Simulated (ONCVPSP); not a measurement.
# An ONCV potential for molybdenum, from input to tests

Task: generate the file, and judge it by its errors in other configurations, its logarithmic derivatives, its ghosts and its cutoff.

Method: ONCVPSP 4.0.1.1 (patched build), PBE, scalar-relativistic.

### 1 Starting point

Typed settings, in words:

* element: molybdenum (Mo, Z = 42)
* type: optimised norm-conserving Vanderbilt (ONCV)
* frozen core: [Ar] 3d10
* valence charge: 14
* reference configuration: 4s2 4p6 4d5 5p1
* partial waves: 4s: rc 1.30 bohr, ncon 5, nbas 9, qcut 5.5 1/bohr, 2 projectors, debl 3.8 Ha; 4p+5p: rc 2.05 bohr, ncon 4, nbas 7, qcut 5.5 1/bohr, 2 projectors; 4d: rc 2.00 bohr, ncon 4, nbas 9, qcut 7.7 1/bohr, 2 projectors, debl 1.4 Ha
* local potential: polynomial inside 1.15 bohr (lpopt 5, dvloc0 0 Ha)
* core correction: not asked for

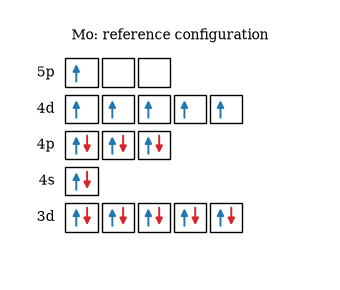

The outer shells as boxes. The arrows follow Hund's rule for the drawing; the calculation itself is spin-unpolarised.

### 2 Generation

The input, Mo.dat:

```
# ATOM AND REFERENCE CONFIGURATION
# atsym  z   nc   nv     iexc    psfile
  Mo 42.00    6    4        4      upf
#
#   n    l    f
    1    0    2.00
    2    0    2.00
    2    1    6.00
    3    0    2.00
    3    1    6.00
    3    2   10.00
    4    0    2.00
    4    1    6.00
    4    2    5.00
    5    1    1.00
#
# PSEUDOPOTENTIAL AND OPTIMIZATION
# lmax
    2
#
#   l,   rc,      ep,       ncon, nbas, qcut
    0    1.30    0.00    5    9    5.50
    1    2.05    0.00    4    7    5.50
    2    2.00    0.00    4    9    7.70
#
# LOCAL POTENTIAL
# lloc, lpopt,  rc(5),   dvloc0
    4    5    1.15    0.00
#
# VANDERBILT-KLEINMAN-BYLANDER PROJECTORs
# l, nproj, debl
    0    2    3.80
    1    2    0.70
    2    2    1.40
#
# MODEL CORE CHARGE
# icmod, fcfact, rcfact
    0    0.00    0.00
#
# LOG DERIVATIVE ANALYSIS
# epsh1, epsh2, depsh
   -4.00    5.00    0.02
#
# OUTPUT GRID
# rlmax, drl
    6.00    0.01
#
# TEST CONFIGURATIONS
# ncnf
    4
# nvcnf
#   n    l    f
    5
    4    0    2.00
    4    1    6.00
    4    2    5.00
    5    1    0.00
    5    0    1.00
#
    4
    4    0    2.00
    4    1    6.00
    4    2    5.00
    5    1    0.00
#
    4
    4    0    2.00
    4    1    6.00
    4    2    4.00
    5    1    0.00
#
    5
    4    0    2.00
    4    1    6.00
    4    2    4.00
    5    1    0.00
    5    0    1.00
#
```

Run with:

```
$ oncvpsp.x < Mo.dat > Mo.out
```

Output in Mo.out (without the consistency checks and plot data):

```text
ONCVPSP  (Optimized Norm-Conservinng Vanderbilt PSeudopotential)
scalar-relativistic version 4.0.1.1, modified

#   n    l    f        energy (Ha)
    1    0    2.00    -7.2852008E+02
    2    0    2.00    -1.0293244E+02
    2    1    6.00    -9.2023000E+01
    3    0    2.00    -1.7560869E+01
    3    1    6.00    -1.3985553E+01
    3    2   10.00    -8.1692532E+00
    4    0    2.00    -2.4148297E+00
    4    1    6.00    -1.4649449E+00
    4    2    5.00    -1.8489787E-01
    5    1    1.00    -6.4085677E-02

Reference configufation results
  iterations    31
  all-electron total energy (Ha)   -4.04850393D+03

Begin loop to  construct optimized pseudo wave functions
and semi-local pseudopoentials for all angular momenta

   Wellstate for l =  0  n =  6
     eigenvalue =   1.3852
     asymptotic potential =   1.8852
     half-point radius =  3.4697

Calculating optimized projector #   1

 for l=   0

    Fraction of norm inside rc  0.727904
    Optimizing pswf for qcut=   5.49 a_B^-1,  ecut=  15.05 Ha
    Residual kinetic energy error=  2.75D-02 Ha

    Energy error per electron        Cutoff
         Ha          eV             Ha
         0.01000     0.27211       30.92
         0.00100     0.02721      115.80
         0.00010     0.00272      137.04
         0.00001     0.00027      150.38

Calculating optimized projector #   2

 for l=   0

    Fraction of norm inside rc  0.048133
    Optimizing pswf for qcut=   5.49 a_B^-1,  ecut=  15.05 Ha
    Residual kinetic energy error=  1.20D-02 Ha

    Energy error per electron        Cutoff
         Ha          eV             Ha
         0.01000     0.27211       15.66
         0.00100     0.02721       37.56
         0.00010     0.00272       99.03
         0.00001     0.00027      129.27

Calculating optimized projector #   1

 for l=   1

    Fraction of norm inside rc  0.946565
    Optimizing pswf for qcut=   5.50 a_B^-1,  ecut=  15.11 Ha
    Residual kinetic energy error=  3.00D-05 Ha

    Energy error per electron        Cutoff
         Ha          eV             Ha
         0.01000     0.27211        9.39
         0.00100     0.02721       11.93
         0.00010     0.00272       14.01
         0.00001     0.00027       20.82

Calculating optimized projector #   2

 for l=   1

    Fraction of norm inside rc  0.027746
    Optimizing pswf for qcut=   5.50 a_B^-1,  ecut=  15.11 Ha
    Residual kinetic energy error=  2.11D-06 Ha

    Energy error per electron        Cutoff
         Ha          eV             Ha
         0.01000     0.27211        5.94
         0.00100     0.02721        9.10
         0.00010     0.00272       11.68
         0.00001     0.00027       13.74

   Wellstate for l =  2  n =  6
     eigenvalue =   1.2151
     asymptotic potential =   1.7151
     half-point radius =  5.1069

Calculating optimized projector #   1

 for l=   2

    Fraction of norm inside rc  0.616999
    Optimizing pswf for qcut=   7.70 a_B^-1,  ecut=  29.61 Ha
    Residual kinetic energy error=  1.46D-07 Ha

    Energy error per electron        Cutoff
         Ha          eV             Ha
         0.01000     0.27211       13.87
         0.00100     0.02721       18.43
         0.00010     0.00272       22.11
         0.00001     0.00027       25.12

Calculating optimized projector #   2

 for l=   2

    Fraction of norm inside rc  0.096665
    Optimizing pswf for qcut=   7.70 a_B^-1,  ecut=  29.61 Ha
    Residual kinetic energy error=  3.40D-07 Ha

    Energy error per electron        Cutoff
         Ha          eV             Ha
         0.01000     0.27211       13.49
         0.00100     0.02721       18.46
         0.00010     0.00272       22.49
         0.00001     0.00027       25.70

Construct Vanderbilt / Kleinmman-Bylander projectors

B matrix Hermiticity error, ll=   0
   1   2   -4.5903E-04

  Orthonormal projector coefficients  1.6588E+01  4.5974E+00

B matrix Hermiticity error, ll=   1
   1   2    6.9142E-05

  Orthonormal projector coefficients  6.0758E+00  7.2090E-01

B matrix Hermiticity error, ll=   2
   1   2   -9.3556E-05

  Orthonormal projector coefficients  5.5088E+00  1.1303E+00

Pseudoatom total energy  -67.953193

Diagnostic tests using Vanderbilt-Kleinman-Bylander pseudopotentials
  1 or more projectors used as specified by nproj input data

   l    rcore       rmatch      e in        delta e   norm test  slope test

   0   1.3055795   1.3452197  -2.4148297  -0.0000209   1.0001385   1.0001601
   0   1.3055795   1.3452197   1.3851703   0.0000278   1.0005113   1.0005113

   1   2.0570737   2.1195309  -1.4649449   0.0000005   1.0001134   1.0001126
   1   2.0570737   2.1195309  -0.0640857   0.0000012   1.0000288   1.0000238

   2   2.0084357   2.0694161  -0.1848979   0.0000029   1.0000532   1.0000724
   2   2.0084357   2.0694161   1.2151021   0.0000221   1.0001967   1.0001967

 Testing for bound ghosts
   n   l    E NL Schr. Eq   E Basis Diag.   E Cutoff

   1   0       -2.414851       -2.414756    204.63

   2   1       -1.464944       -1.464943     53.02
   3   1       -0.064084        0.009516     53.02

   3   2       -0.184895       -0.182096    109.82

 Testing for highly-localized positive-energy ghosts
       l    <radius>/rc     E Basis Diag.   E Cutoff

       0        0.723905        9.113127    204.63  WARNING - GHOST(+)

Test configuration 0

   n   l     f        eae           eps        diff
   1   0  2.0000 -728.52007829
   2   0  2.0000 -102.93243705
   2   1  6.0000  -92.02299958
   3   0  2.0000  -17.56086872
   3   1  6.0000  -13.98555348
   3   2 10.0000   -8.16925317
   4   0  2.0000   -2.41482968   -2.41485058   -2.09D-05
   4   1  6.0000   -1.46494492   -1.46494442    4.98D-07
   4   2  5.0000   -0.18489787   -0.18489496    2.91D-06
   5   1  1.0000   -0.06408568   -0.06408444    1.24D-06

    Total energies and differences
      AE_ref= -4.04850393D+03  AE_tst= -4.04850393D+03  dif=  0.00D+00
      PS_ref= -6.79531929D+01  PS_tst= -6.79531929D+01  dif= -4.41D-13
      PSP excitation error=  4.41D-13

Test configuration 1

   n   l     f        eae           eps        diff
   1   0  2.0000 -728.47039780
   2   0  2.0000 -102.88456092
   2   1  6.0000  -91.97505839
   3   0  2.0000  -17.51227143
   3   1  6.0000  -13.93697492
   3   2 10.0000   -8.12082945
   4   0  2.0000   -2.36471407   -2.36464249    7.16D-05
   4   1  6.0000   -1.41432009   -1.41430851    1.16D-05
   4   2  5.0000   -0.13792070   -0.13791976    9.37D-07
   5   0  1.0000   -0.15018184   -0.15018172    1.22D-07

    Total energies and differences
      AE_ref= -4.04850393D+03  AE_tst= -4.04861934D+03  dif= -1.15D-01
      PS_ref= -6.79531929D+01  PS_tst= -6.80686335D+01  dif= -1.15D-01
      PSP excitation error=  2.82D-05

Test configuration 2

   n   l     f        eae           eps        diff
   1   0  2.0000 -728.71926635
   2   0  2.0000 -103.12951684
   2   1  6.0000  -92.22026278
   3   0  2.0000  -17.75824307
   3   1  6.0000  -14.18292710
   3   2 10.0000   -8.36647840
   4   0  2.0000   -2.61340332   -2.61362481   -2.21D-04
   4   1  6.0000   -1.66434364   -1.66446019   -1.17D-04
   4   2  5.0000   -0.38270971   -0.38270188    7.83D-06

    Total energies and differences
      AE_ref= -4.04850393D+03  AE_tst= -4.04836612D+03  dif=  1.38D-01
      PS_ref= -6.79531929D+01  PS_tst= -6.78153578D+01  dif=  1.38D-01
      PSP excitation error= -3.12D-05

Test configuration 3

   n   l     f        eae           eps        diff
   1   0  2.0000 -729.15509199
   2   0  2.0000 -103.56975447
   2   1  6.0000  -92.66017218
   3   0  2.0000  -18.19629598
   3   1  6.0000  -14.62097519
   3   2 10.0000   -8.80496008
   4   0  2.0000   -3.04115194   -3.04085628    2.96D-04
   4   1  6.0000   -2.08554804   -2.08543847    1.10D-04
   4   2  4.0000   -0.76537044   -0.76531689    5.35D-05

    Total energies and differences
      AE_ref= -4.04850393D+03  AE_tst= -4.04779792D+03  dif=  7.06D-01
      PS_ref= -6.79531929D+01  PS_tst= -6.72471770D+01  dif=  7.06D-01
      PSP excitation error= -1.00D-05

Test configuration 4

   n   l     f        eae           eps        diff
   1   0  2.0000 -728.84268706
   2   0  2.0000 -103.26142279
   2   1  6.0000  -92.35158152
   3   0  2.0000  -17.88769837
   3   1  6.0000  -14.31241106
   3   2 10.0000   -8.49665029
   4   0  2.0000   -2.73334408   -2.73281400    5.30D-04
   4   1  6.0000   -1.77806578   -1.77783354    2.32D-04
   4   2  4.0000   -0.46915704   -0.46914329    1.38D-05
   5   0  1.0000   -0.40329743   -0.40327713    2.03D-05

    Total energies and differences
      AE_ref= -4.04850393D+03  AE_tst= -4.04832300D+03  dif=  1.81D-01
      PS_ref= -6.79531929D+01  PS_tst= -6.77723230D+01  dif=  1.81D-01
      PSP excitation error=  5.32D-05
```

Run time: 6.3 s. Hardware: 1 thread of Neoverse-N1, shared host.

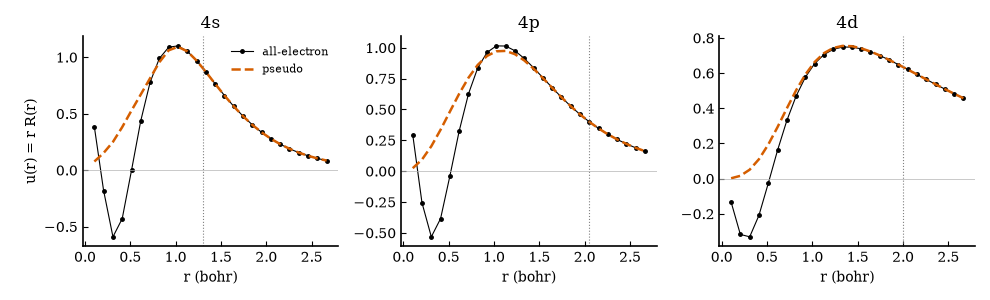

All-electron and pseudo partial waves (4s, 4p, 4d), with the matching radii dotted. The curves join 26 sampled radii, too few to resolve the innermost nodes.

### 3 Transferability, from the output's test configurations

The tests as a table, with energies relative to 4s2 4p6 4d5 5p1.

```tsv
valence configuration	charge	ΔE all-electron (eV)	error AE − PS (meV)
4s2 4p6 4d5 5s1 5p0	0	-3.141	+0.8
4s2 4p6 4d5 5p0	+1	3.750	-0.8
4s2 4p6 4d4 5p0	+2	19.211	-0.3
4s2 4p6 4d4 5s1 5p0	+1	4.923	+1.4
```

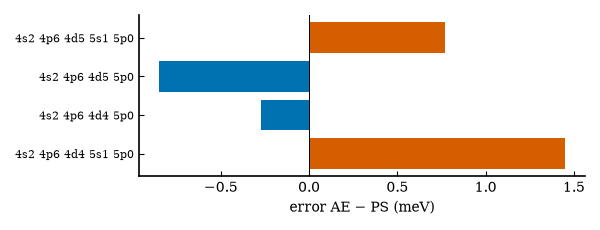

Error of the potential in each test configuration.

### 4 Logarithmic derivatives

Taken from the files of the generation run. The phase is arctan(r·R′/R) of the radial function R, unwrapped, with energies in Ha. A pole is an energy at which the radial function vanishes at the test radius. The pseudo phase is shifted by a multiple of π to meet the all-electron one at the reference energy. Levels narrower than the energy grid can be missing from the poles. The last column is the largest difference on the grid between −0.5 and +0.5 Ha.

| channel | radius (bohr) | reference (Ha) | poles AE | poles PS | window around the reference with phases within 0.05 rad (Ha) | largest difference near zero (rad) |
| --- | --- | --- | --- | --- | --- | --- |
| s | 1.32 | -2.41 | -0.00 | -0.00 | the whole range | 0.000 |
| p | 2.08 | -0.06 | -1.22, 4.19 | -1.22, 4.08 | the whole range | 0.000 |
| d | 2.03 | -0.18 | 0.56 | 0.56 | the whole range | 0.000 |

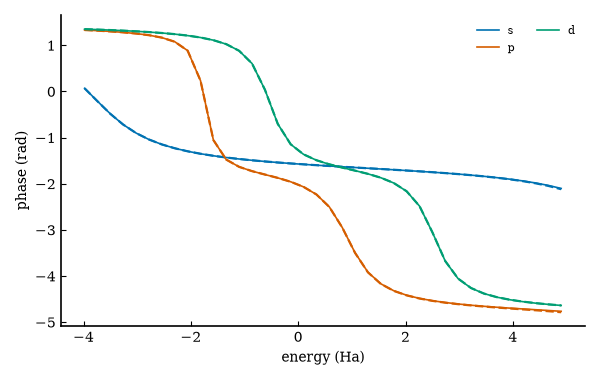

Phases by channel: all-electron solid, pseudo dashed.

### 5 Plane-wave cutoff and ghosts

From the same output: the cutoffs (Ha) at which the residual kinetic energy of the hardest occupied pseudo-wave falls to 1 and 0.1 mHa per electron are 116 Ha and 137 Ha.

The program's own ghost test: no bound ghost flagged; GHOST(+) flagged for s at 248.0 eV.

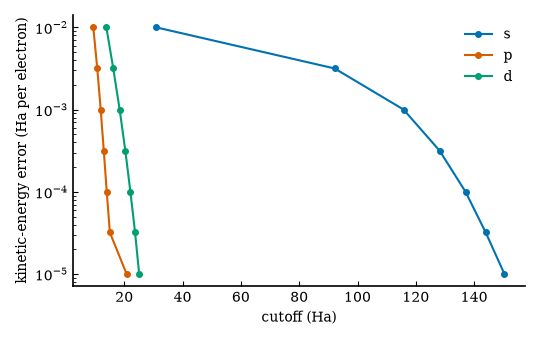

Convergence profile of the first projector's wave in each channel.

### 6 Summary of results

| quantity | value |
| --- | --- |
| cutoffs for 1 and 0.1 mHa per electron, occupied waves | 116 Ha and 137 Ha |
| bound ghosts | none found |
| GHOST(+) flags | s at 248 eV |
| largest test error (AE − PS) | +1.4 meV, for 4s2 4p6 4d4 5s1 5p0 |
| largest phase difference near zero energy, channels read | 0.000 rad |

What this shows: By total energies transferability is very good: the largest error is 1.4 meV on 4.9 eV, for 4s2 4p6 4d4 5s1 5p0. It counts as very hard, with 116 Ha needed at the looser tolerance. At the looser tolerance the 4s wave is the slowest; 4d needs 18 Ha. No bound ghost shows below the valence levels. Near zero energy the phases of the channels with partial waves agree within 0.001 rad. The program also flags highly localised states, GHOST(+) (s). These are tests on the free atom; a crystal test is still owed.
